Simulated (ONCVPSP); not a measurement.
**Pseudopotential generation for cobalt: ONCV, PBE**

Task: generate the file, and judge it by its errors in other configurations, its logarithmic derivatives, its ghosts and its cutoff.

Method: ONCVPSP 4.0.1.1 (patched build), PBE, scalar-relativistic.

## Step 1: The atom and the settings

The settings as typed:

- element: cobalt (Co, Z = 27)
- type: optimised norm-conserving Vanderbilt (ONCV)
- frozen core: [Ne]
- valence charge: 17
- reference configuration: 3s2 3p6 3d7 4s2
- partial waves: 3s+4s: rc 1.40 bohr, ncon 5, nbas 8, qcut 6.7 1/bohr, 2 projectors; 3p: rc 1.05 bohr, ncon 3, nbas 7, qcut 12.7 1/bohr, 2 projectors, debl 3.6 Ha; 3d: rc 1.60 bohr, ncon 4, nbas 8, qcut 9.7 1/bohr, 2 projectors, debl 2.4 Ha
- local potential: polynomial inside 1.00 bohr (lpopt 5, dvloc0 0 Ha)
- core correction: not asked for

## Step 2: Generating the potential

Input file Co.dat:

```
# ATOM AND REFERENCE CONFIGURATION
# atsym  z   nc   nv     iexc    psfile
  Co 27.00    3    4        4      upf
#
#   n    l    f
    1    0    2.00
    2    0    2.00
    2    1    6.00
    3    0    2.00
    3    1    6.00
    3    2    7.00
    4    0    2.00
#
# PSEUDOPOTENTIAL AND OPTIMIZATION
# lmax
    2
#
#   l,   rc,      ep,       ncon, nbas, qcut
    0    1.40    0.00    5    8    6.70
    1    1.05    0.00    3    7   12.70
    2    1.60    0.00    4    8    9.70
#
# LOCAL POTENTIAL
# lloc, lpopt,  rc(5),   dvloc0
    4    5    1.00    0.00
#
# VANDERBILT-KLEINMAN-BYLANDER PROJECTORs
# l, nproj, debl
    0    2    2.00
    1    2    3.60
    2    2    2.40
#
# MODEL CORE CHARGE
# icmod, fcfact, rcfact
    0    0.00    0.00
#
# LOG DERIVATIVE ANALYSIS
# epsh1, epsh2, depsh
   -5.00    5.00    0.04
#
# OUTPUT GRID
# rlmax, drl
    6.00    0.01
#
# TEST CONFIGURATIONS
# ncnf
    4
# nvcnf
#   n    l    f
    4
    3    0    2.00
    3    1    6.00
    3    2    7.00
    4    0    1.00
#
    4
    3    0    2.00
    3    1    6.00
    3    2    7.00
    4    0    0.00
#
    4
    3    0    2.00
    3    1    6.00
    3    2    6.00
    4    0    0.00
#
    4
    3    0    2.00
    3    1    6.00
    3    2    7.50
    4    0    1.50
#
```

Launch:

```
$ oncvpsp.x < Co.dat > Co.out
```

The output, Co.out (without the consistency checks and plot data):

```text
ONCVPSP  (Optimized Norm-Conservinng Vanderbilt PSeudopotential)
scalar-relativistic version 4.0.1.1, modified

#   n    l    f        energy (Ha)
    1    0    2.00    -2.7904129E+02
    2    0    2.00    -3.3037771E+01
    2    1    6.00    -2.8294827E+01
    3    0    2.00    -3.7633027E+00
    3    1    6.00    -2.4121014E+00
    3    2    7.00    -3.0149814E-01
    4    0    2.00    -2.0102196E-01

Reference configufation results
  iterations    28
  all-electron total energy (Ha)   -1.39314596D+03

Begin loop to  construct optimized pseudo wave functions
and semi-local pseudopoentials for all angular momenta

Calculating optimized projector #   1

 for l=   0

    Fraction of norm inside rc  0.967258
    Optimizing pswf for qcut=   6.69 a_B^-1,  ecut=  22.41 Ha
    Residual kinetic energy error=  1.01D-03 Ha

    Energy error per electron        Cutoff
         Ha          eV             Ha
         0.01000     0.27211        9.91
         0.00100     0.02721       22.74
         0.00010     0.00272       77.34
         0.00001     0.00027       90.97

Calculating optimized projector #   2

 for l=   0

    Fraction of norm inside rc  0.052276
    Optimizing pswf for qcut=   6.69 a_B^-1,  ecut=  22.41 Ha
    Residual kinetic energy error=  4.38D-04 Ha

    Energy error per electron        Cutoff
         Ha          eV             Ha
         0.01000     0.27211        7.54
         0.00100     0.02721       16.51
         0.00010     0.00272       45.97
         0.00001     0.00027       96.78

   Wellstate for l =  1  n =  5
     eigenvalue =   1.1879
     asymptotic potential =   1.6879
     half-point radius =  3.8878

Calculating optimized projector #   1

 for l=   1

    Fraction of norm inside rc  0.789095
    Optimizing pswf for qcut=  12.70 a_B^-1,  ecut=  80.71 Ha
    Residual kinetic energy error=  2.54D-07 Ha

    Energy error per electron        Cutoff
         Ha          eV             Ha
         0.01000     0.27211       28.95
         0.00100     0.02721       36.49
         0.00010     0.00272       42.52
         0.00001     0.00027       57.72

Calculating optimized projector #   2

 for l=   1

    Fraction of norm inside rc  0.033144
    Optimizing pswf for qcut=  12.70 a_B^-1,  ecut=  80.71 Ha
    Residual kinetic energy error=  9.24D-08 Ha

    Energy error per electron        Cutoff
         Ha          eV             Ha
         0.01000     0.27211       21.99
         0.00100     0.02721       30.56
         0.00010     0.00272       37.70
         0.00001     0.00027       44.81

   Wellstate for l =  2  n =  5
     eigenvalue =   2.0985
     asymptotic potential =   2.5985
     half-point radius =  3.4833

Calculating optimized projector #   1

 for l=   2

    Fraction of norm inside rc  0.839304
    Optimizing pswf for qcut=   9.69 a_B^-1,  ecut=  46.94 Ha
    Residual kinetic energy error=  7.33D-06 Ha

    Energy error per electron        Cutoff
         Ha          eV             Ha
         0.01000     0.27211       32.43
         0.00100     0.02721       38.10
         0.00010     0.00272       42.30
         0.00001     0.00027       47.56

Calculating optimized projector #   2

 for l=   2

    Fraction of norm inside rc  0.127006
    Optimizing pswf for qcut=   9.69 a_B^-1,  ecut=  46.94 Ha
    Residual kinetic energy error=  5.26D-05 Ha

    Energy error per electron        Cutoff
         Ha          eV             Ha
         0.01000     0.27211       33.34
         0.00100     0.02721       40.14
         0.00010     0.00272       45.38
         0.00001     0.00027       85.18

Construct Vanderbilt / Kleinmman-Bylander projectors

B matrix Hermiticity error, ll=   0
   1   2    3.5144E-04

  Orthonormal projector coefficients  1.0160E+01  2.2008E+00

B matrix Hermiticity error, ll=   1
   1   2   -3.8437E-04

  Orthonormal projector coefficients  2.9838E+00 -1.1422E-01

B matrix Hermiticity error, ll=   2
   1   2   -2.0898E-04

  Orthonormal projector coefficients -5.4387E+00 -2.3416E+00

Pseudoatom total energy -141.941331

Diagnostic tests using Vanderbilt-Kleinman-Bylander pseudopotentials
  1 or more projectors used as specified by nproj input data

   l    rcore       rmatch      e in        delta e   norm test  slope test

   0   1.4015675   1.4441222  -3.7633027   0.0000058   1.0001994   1.0001785
   0   1.4015675   1.4441222  -0.2010220   0.0000038   1.0000339   1.0000262

   1   1.0517462   1.0836795  -2.4121014  -0.0000228   1.0001929   1.0002242
   1   1.0517462   1.0836795   1.1878986   0.0000032   1.0004017   1.0004017

   2   1.6083020   1.6571335  -0.3014981  -0.0000023   1.0000992   1.0001077
   2   1.6083020   1.6571335   2.0985019   0.0000428   1.0001411   1.0001411

 Testing for bound ghosts
   n   l    E NL Schr. Eq   E Basis Diag.   E Cutoff

   1   0       -3.763297       -3.763296    134.67
   2   0       -0.201018       -0.100298    134.67

   2   1       -2.412124       -2.411742    201.35

   3   2       -0.301500       -0.300343    133.35

 Testing for highly-localized positive-energy ghosts
       l    <radius>/rc     E Basis Diag.   E Cutoff

Test configuration 0

   n   l     f        eae           eps        diff
   1   0  2.0000 -279.04129361
   2   0  2.0000  -33.03777093
   2   1  6.0000  -28.29482653
   3   0  2.0000   -3.76330270   -3.76329689    5.81D-06
   3   1  6.0000   -2.41210144   -2.41212420   -2.28D-05
   3   2  7.0000   -0.30149814   -0.30150045   -2.31D-06
   4   0  2.0000   -0.20102196   -0.20101815    3.81D-06

    Total energies and differences
      AE_ref= -1.39314596D+03  AE_tst= -1.39314596D+03  dif=  0.00D+00
      PS_ref= -1.41941331D+02  PS_tst= -1.41941331D+02  dif=  1.68D-12
      PSP excitation error= -1.68D-12

Test configuration 1

   n   l     f        eae           eps        diff
   1   0  2.0000 -279.36759378
   2   0  2.0000  -33.35691557
   2   1  6.0000  -28.61456758
   3   0  2.0000   -4.08745788   -4.08812014   -6.62D-04
   3   1  6.0000   -2.73676600   -2.73718994   -4.24D-04
   3   2  7.0000   -0.62324404   -0.62397528   -7.31D-04
   4   0  1.0000   -0.46903058   -0.46887537    1.55D-04

    Total energies and differences
      AE_ref= -1.39314596D+03  AE_tst= -1.39281409D+03  dif=  3.32D-01
      PS_ref= -1.41941331D+02  PS_tst= -1.41609500D+02  dif=  3.32D-01
      PSP excitation error=  3.68D-05

Test configuration 2

   n   l     f        eae           eps        diff
   1   0  2.0000 -279.74961545
   2   0  2.0000  -33.72818336
   2   1  6.0000  -28.98672406
   3   0  2.0000   -4.46431717   -4.46632520   -2.01D-03
   3   1  6.0000   -3.11384592   -3.11519668   -1.35D-03
   3   2  7.0000   -0.99457889   -0.99651733   -1.94D-03

    Total energies and differences
      AE_ref= -1.39314596D+03  AE_tst= -1.39219723D+03  dif=  9.49D-01
      PS_ref= -1.41941331D+02  PS_tst= -1.40992839D+02  dif=  9.48D-01
      PSP excitation error=  2.33D-04

Test configuration 3

   n   l     f        eae           eps        diff
   1   0  2.0000 -280.48161099
   2   0  2.0000  -34.48219464
   2   1  6.0000  -29.73874515
   3   0  2.0000   -5.17238321   -5.17207865    3.05D-04
   3   1  6.0000   -3.81319088   -3.81234144    8.49D-04
   3   2  6.0000   -1.65982375   -1.65407307    5.75D-03

    Total energies and differences
      AE_ref= -1.39314596D+03  AE_tst= -1.39087905D+03  dif=  2.27D+00
      PS_ref= -1.41941331D+02  PS_tst= -1.39675542D+02  dif=  2.27D+00
      PSP excitation error=  1.12D-03

Test configuration 4

   n   l     f        eae           eps        diff
   1   0  2.0000 -278.94652011
   2   0  2.0000  -32.93115435
   2   1  6.0000  -28.18933915
   3   0  2.0000   -3.66790455   -3.66840283   -4.98D-04
   3   1  6.0000   -2.31946675   -2.31951324   -4.65D-05
   3   2  7.5000   -0.22212581   -0.22314804   -1.02D-03
   4   0  1.5000   -0.17973602   -0.17936498    3.71D-04

    Total energies and differences
      AE_ref= -1.39314596D+03  AE_tst= -1.39318126D+03  dif= -3.53D-02
      PS_ref= -1.41941331D+02  PS_tst= -1.41977017D+02  dif= -3.57D-02
      PSP excitation error=  3.85D-04
```

Wall time 4.9 s (1 thread of Neoverse-N1, shared host).

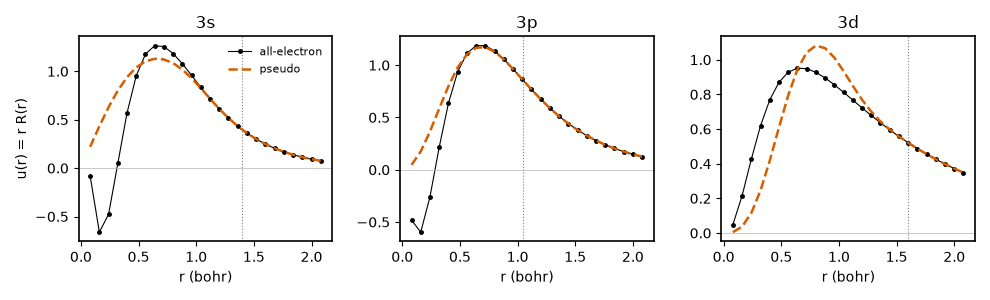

All-electron and pseudo partial waves (3s, 3p, 3d), with the matching radii dotted. The curves join 26 sampled radii, too few to resolve the innermost nodes.

## Step 3: The configuration tests of the same run

The tests as a table, with energies relative to 3s2 3p6 3d7 4s2.

```csv
valence configuration,charge,ΔE all-electron (eV),error AE − PS (meV)
3s2 3p6 3d7 4s1,+1,9.031,+1.0
3s2 3p6 3d7 4s0,+2,25.816,+6.3
3s2 3p6 3d6 4s0,+3,61.686,+30
3s2 3p6 3d7.5 4s1.5,0,-0.961,+10
```

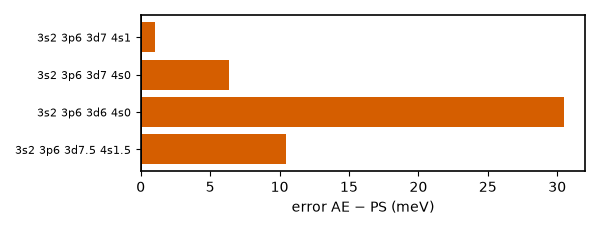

Error of the potential in each test configuration.

## Step 4: Does it scatter like the atom?

Taken from the files of the generation run. The phase is arctan(r·R′/R) of the radial function R, unwrapped, with energies in Ha. A pole is an energy at which the radial function vanishes at the test radius. The pseudo phase is shifted by a multiple of π to meet the all-electron one at the reference energy. Levels narrower than the energy grid can be missing from the poles. The last column is the largest difference on the grid between −0.5 and +0.5 Ha.

| channel | radius (bohr) | reference (Ha) | poles AE | poles PS | window around the reference with phases within 0.05 rad (Ha) | largest difference near zero (rad) |
| --- | --- | --- | --- | --- | --- | --- |
| s | 1.42 | -0.20 | -3.40 | -3.40 | the whole range | 0.000 |
| p | 1.06 | -2.41 | -0.20 | -0.20 | the whole range | 0.000 |
| d | 1.63 | -0.30 | 0.11 | 0.11 | the whole range | 0.000 |

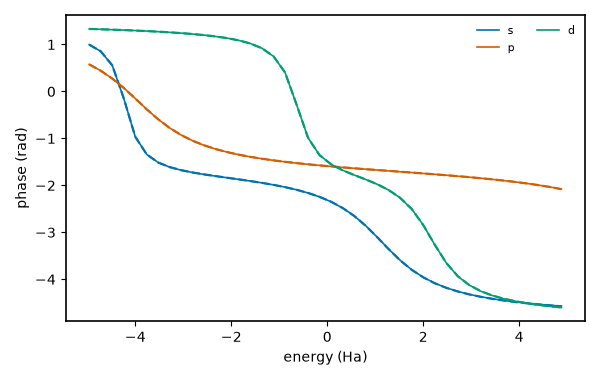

Phases by channel: all-electron solid, pseudo dashed.

## Step 5: Convergence and ghost test

From the same output: the cutoffs (Ha) at which the residual kinetic energy of the hardest occupied pseudo-wave falls to 1 and 0.1 mHa per electron are 38 Ha and 77 Ha.

The program's own ghost test: no bound ghost flagged; no localised positive-energy state flagged.

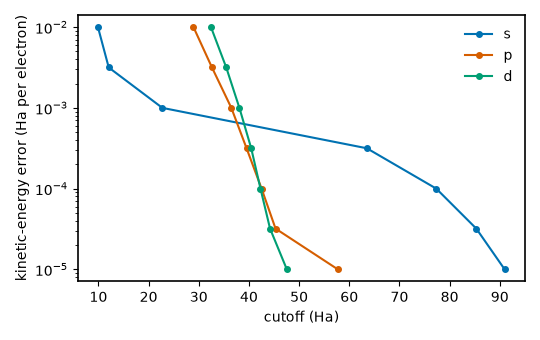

Convergence profile of the first projector's wave in each channel.

## Step 6: What came out

| quantity | value |
| --- | --- |
| cutoffs for 1 and 0.1 mHa per electron, occupied waves | 38 Ha and 77 Ha |
| bound ghosts | none found |
| GHOST(+) flags | none at low energy |
| largest test error (AE − PS) | +30 meV, for 3s2 3p6 3d6 4s0 |
| largest phase difference near zero energy, channels read | 0.000 rad |

**Reading.** The worst unpolarised test, 3s2 3p6 3d6 4s0, is off by 30 meV on 61.7 eV; by total energies transferability rates as fair. That test lies far up in energy; among those under 40 eV, nearer to bonding, the largest error is 10 meV. The potential is hard: the looser tolerance needs 38 Ha. It is free of bound ghosts as far as tested. Near zero energy the phases of the channels with partial waves agree within 0.001 rad. These are tests on the free atom; a crystal test is still owed.
